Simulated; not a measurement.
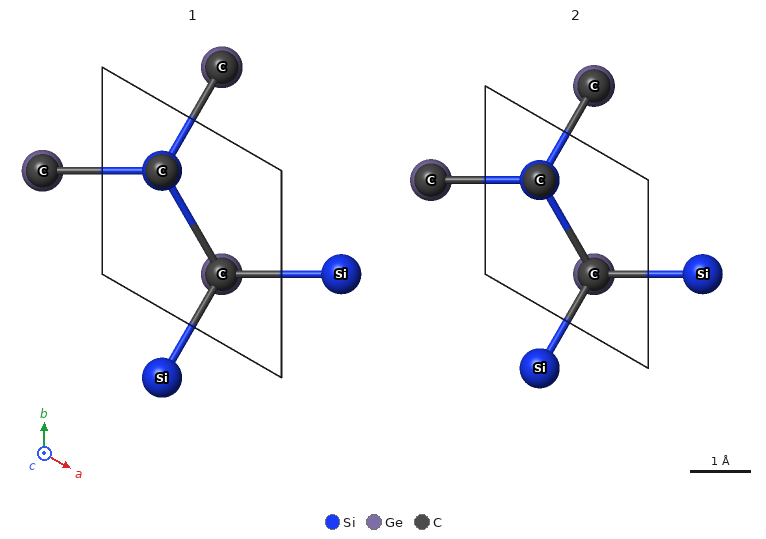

Two geometries of a crystal of SiGeC2 (a generated structure, set up in P3m1) (coarse preliminary run), drawn at one scale. One is the start of a relaxation, the other its converged end. A ball-and-stick model of the cell of the calculation, seen along the c axis.

These are results of an electronic-structure code, DFT PBE, scalar-relativistic, plane waves, PAW, not measurements. (plane-wave cutoff 420 eV; k-point mesh 6 × 6 × 4; occupations gaussian; smearing width 0.1 eV; no spin polarisation; cell and atoms relaxed; force threshold 0.04 eV/Å; at most 70 steps)

> Which one is relaxed?

Structure 2 is the relaxed one. Over 6 accepted moves (8 points after the start) the energy falls by 456 meV per atom. Largest force component: 1.2 eV/Å at the start, 0.0027 eV/Å at the end. Pressure: −29.16 GPa at the start and 0.02 GPa at the end. At 2 points the geometry stayed and the basis and grid were re-selected for the new cell (energy shift of 1.7 meV per atom at most each time). The largest move relative to the cell is that of a C atom, 0.080 Å along −c. By element the largest moves are C 0.080 Å, Si 0.030 Å, Ge 0.023 Å. The drawn cell changes as follows: a = b 3.484 → 3.170 Å (−9.0 %), c 5.718 → 5.214 Å (−8.8 %); the volume changes by −24.5 %. Among the contacts that change: C–Si 2.201 → 1.898 Å, C–Si 2.116 → 1.927 Å, C–Ge 2.201 → 2.012 Å, C–Ge 2.116 → 1.960 Å. Bond angles that change, for instance: C–Ge–C 110.8° → 107.9°, Ge–C–Ge 110.8° → 107.9°, C–Ge–C 108.1° → 111.0°. The space group stays P3m1 (No. 156). Cost: 25 s on 1 thread of Arm Neoverse V1 (shared host), peak memory 0.34 GiB.
